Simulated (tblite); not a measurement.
# C3H8BP (SMILES C#CC[BH2-][PH3+]) at GFN2-xTB (ALPB thf)

What is the vertical electron affinity of C3H8BP at GFN2-xTB (ALPB thf)? Input form: an ASE script.

The results are computed with tblite 0.8.0.

## (1) Starting point

The species is C3H8BP (13 atoms), meant as a singlet with charge 0. As SMILES, `C#CC[BH2-][PH3+]`. The shape is that of a GFN2-xTB optimisation. This is one conformer, not always the lowest.

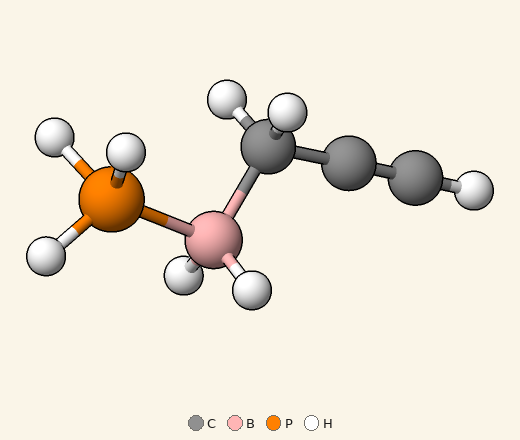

The structure, seen from a chosen angle (carbon grey, boron pink, phosphorus orange, hydrogen white).

## (2) A single-point energy at GFN2-xTB (ALPB thf)

run.py

```python
import json
import numpy as np
from ase import Atoms
from tblite.ase import TBLite
from ase.units import Hartree
from ase.units import Debye

system = Atoms(
    symbols=["C", "C", "C", "B", "P", "H", "H", "H", "H", "H", "H", "H", "H"],
    positions=[
        [-1.953310, 2.263470, 1.156570],
        [-1.274760, 1.295220, 0.966920],
        [-0.454780, 0.131540, 0.724080],
        [0.268230, 0.200640, -0.754230],
        [1.280190, -1.432790, -0.815910],
        [-2.546470, 3.112070, 1.325670],
        [-1.095620, -0.754910, 0.812050],
        [0.289860, 0.071270, 1.527920],
        [-0.488290, 0.139930, -1.673550],
        [1.071710, 1.074250, -0.866960],
        [2.066120, -1.800210, -1.896510],
        [0.610470, -2.637170, -0.675270],
        [2.226660, -1.663300, 0.169240],
    ],
)
start = system.get_positions()

system.calc = TBLite(method="GFN2-xTB", multiplicity=1, solvation=("alpb", "thf"))
print(f"Energy: {system.get_potential_energy() / Hartree:.6f} Eh")
print(f"Dipole: {np.linalg.norm(system.get_dipole_moment()) / Debye:.4f} D")
print("Charges:", np.round(system.get_charges(), 4))
json.dump(dict(energy=system.get_potential_energy(), forces=system.get_forces().tolist(), dipole=system.get_dipole_moment().tolist(), charges=system.get_charges().tolist(),
               symbols=system.get_chemical_symbols(), start=start.tolist(), final=system.positions.tolist()), open("results.json", "w"))
```

The run is started by

```bash
$ python run.py
```

The log of the run:

```text
------------------------------------------------------------
  cycle        total energy    energy error   density error
------------------------------------------------------------
      1     -14.14173539861  -1.4387530E+01   2.6832244E-01
      2     -14.16339848445  -2.1663086E-02   1.6058292E-01
      3     -14.14800497497   1.5393509E-02   5.0462386E-02
      4     -14.17055472074  -2.2549746E-02   2.6150006E-02
      5     -14.17444983243  -3.8951117E-03   1.4069918E-02
      6     -14.17458770920  -1.3787677E-04   6.8975823E-03
      7     -14.17484307415  -2.5536496E-04   8.3039950E-04
      8     -14.17484189640   1.1777511E-06   5.6022598E-04
      9     -14.17484298605  -1.0896517E-06   5.4236888E-04
     10     -14.17484445377  -1.4677212E-06   6.5476723E-05
     11     -14.17484446452  -1.0747195E-08   2.8118923E-05
     12     -14.17484446794  -3.4213112E-09   1.6864081E-05
------------------------------------------------------------

 total:                                   0.007 sec
Energy: -14.174844 Eh
Dipole: 5.5741 D
Charges: [-0.1492 -0.0325 -0.1152  0.1869  0.0274  0.0576  0.0286  0.0286 -0.1358
 -0.1357  0.0863  0.0767  0.0764]
```

Wall time 0.28 s (1 thread of Arm Neoverse N1, shared host).

## (3) The doublet anion, same level

script.py

```python
"""GFN2-xTB single point with ASE"""
import json
import numpy as np
from ase import Atoms
from tblite.ase import TBLite
from ase.units import kJ, mol as mol_
from ase.units import Debye

atoms = Atoms(
    symbols=["C", "C", "C", "B", "P", "H", "H", "H", "H", "H", "H", "H", "H"],
    positions=[
        [-1.953310, 2.263470, 1.156570],
        [-1.274760, 1.295220, 0.966920],
        [-0.454780, 0.131540, 0.724080],
        [0.268230, 0.200640, -0.754230],
        [1.280190, -1.432790, -0.815910],
        [-2.546470, 3.112070, 1.325670],
        [-1.095620, -0.754910, 0.812050],
        [0.289860, 0.071270, 1.527920],
        [-0.488290, 0.139930, -1.673550],
        [1.071710, 1.074250, -0.866960],
        [2.066120, -1.800210, -1.896510],
        [0.610470, -2.637170, -0.675270],
        [2.226660, -1.663300, 0.169240],
    ],
)
start = atoms.get_positions()

atoms.calc = TBLite(
    method="GFN2-xTB",
    charge=-1,
    multiplicity=2,
    solvation=("alpb", "thf"),
)
print(f"Potential energy: {atoms.get_potential_energy() / (kJ / mol_):.6f} kJ/mol")
print(f"Dipole: {np.linalg.norm(atoms.get_dipole_moment()) / Debye:.4f} D")
for a, q in zip(atoms, atoms.get_charges()):
    print(f"{a.symbol}{a.index + 1} {q:+.4f}")
json.dump(dict(energy=atoms.get_potential_energy(), forces=atoms.get_forces().tolist(), dipole=atoms.get_dipole_moment().tolist(), charges=atoms.get_charges().tolist(),
               symbols=atoms.get_chemical_symbols(), start=start.tolist(), final=atoms.positions.tolist()), open("results.json", "w"))
```

The run is started by

```bash
$ python script.py
```

The log of the run:

```text
------------------------------------------------------------
  cycle        total energy    energy error   density error
------------------------------------------------------------
      1     -14.25177995761  -1.4497574E+01   2.7210058E-01
      2     -14.30100348469  -4.9223527E-02   2.1455734E-01
      3     -14.32601868860  -2.5015204E-02   1.2322005E-01
      4     -14.33311770187  -7.0990133E-03   8.2370356E-02
      5     -14.33412059529  -1.0028934E-03   3.0788792E-02
      6     -14.33603966096  -1.9190657E-03   1.5872186E-02
      7     -14.33593434063   1.0532034E-04   1.0395737E-02
      8     -14.33632585879  -3.9151816E-04   2.5520813E-03
      9     -14.33633254470  -6.6859096E-06   2.0470569E-03
     10     -14.33632951460   3.0300921E-06   1.7590687E-03
     11     -14.33634692822  -1.7413614E-05   3.9583164E-04
     12     -14.33634745156  -5.2334046E-07   2.9557435E-04
     13     -14.33634763479  -1.8323479E-07   1.0722751E-04
     14     -14.33634768719  -5.2392799E-08   3.5388450E-05
     15     -14.33634768834  -1.1563248E-09   6.3184087E-06
------------------------------------------------------------

 total:                                   0.009 sec
Potential energy: -37640.075677 kJ/mol
Dipole: 4.1515 D
C1 -0.1641
C2 -0.0413
C3 -0.0931
B4 +0.3047
P5 -0.5906
H6 +0.0414
H7 -0.0012
H8 -0.0011
H9 -0.2318
H10 -0.2318
H11 +0.0026
H12 +0.0032
H13 +0.0030
```

Run time: 0.28 s. Hardware: 1 thread of Arm Neoverse N1, shared host.

## (4) Outcome

Level: GFN2-xTB (ALPB thf).

| quantity | value |
| --- | --- |
| singlet C3H8BP: total energy | -14.17484 Eh |
| singlet C3H8BP: dipole moment | 5.57 D |
| singlet C3H8BP: largest force on an atom | 0.546 eV/Å |
| doublet anion: total energy | -14.33635 Eh |
| doublet anion: largest force on an atom | 1.865 eV/Å |
| vertical electron affinity (to the doublet anion) | 4.395 eV |

At fixed nuclei the extra electron is bound by 4.39 eV (101 kcal/mol). The largest force (singlet C3H8BP) is 0.55 eV/Å: the shape isn't a stationary point for this species at this level. A minimal valence basis can't be trusted even for the sign of an electron affinity. xTB total energies overstate such differences by several eV unless an empirical shift is taken off; none is applied here. Mulliken charges (doublet anion) run from -0.59 on P5 to +0.30 on B4.
